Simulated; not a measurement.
# PdS₂ and PtS₂ side by side

PdS₂ and PtS₂ in single layers of one structure, both calculated with the PBEsol functional. They differ in one element alone, Pd and Pt, which stand in one column of the periodic table. Each panel has its zero at its own valence-band top.

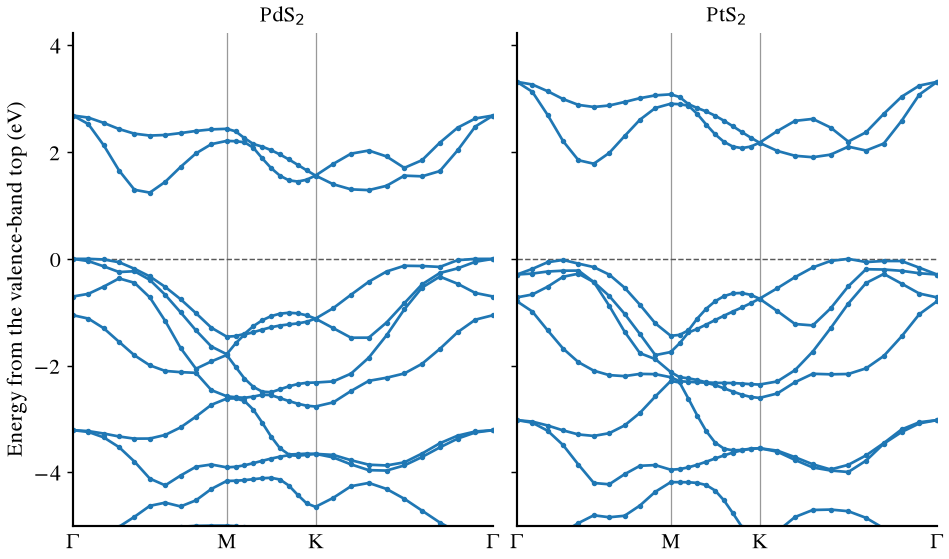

| compound | a (Å) | gap on the path (eV) | kind | valence top | conduction bottom |
| --- | --- | --- | --- | --- | --- |
| PdS₂ | 3.47 | 1.24 | indirect | Γ | between Γ and M (about 50 % of the way from Γ) |
| PtS₂ | 3.54 | 1.78 | indirect | between Γ and K (about 50 % of the way from Γ) | between Γ and M (about 50 % of the way from Γ) |

From PdS₂ to PtS₂ the gap rises, from 1.24 to 1.78 eV. Both gaps are indirect on this path. Spin–orbit coupling is left out, which matters most for the heaviest of them.

Wall times of the underlying runs (SCF and bands, PBEsol, 3 atoms, cutoff 420 eV), on shared hosts:

| formula | k-mesh | hardware | wall time |
| --- | --- | --- | --- |
| PdS2 | 6×6×1 | 4 threads of Arm Neoverse V1 | 2.9 s |
| PtS2 | 12×12×1 | 12 threads of Intel Xeon 6975P-C (Granite Rapids) | 15 s |
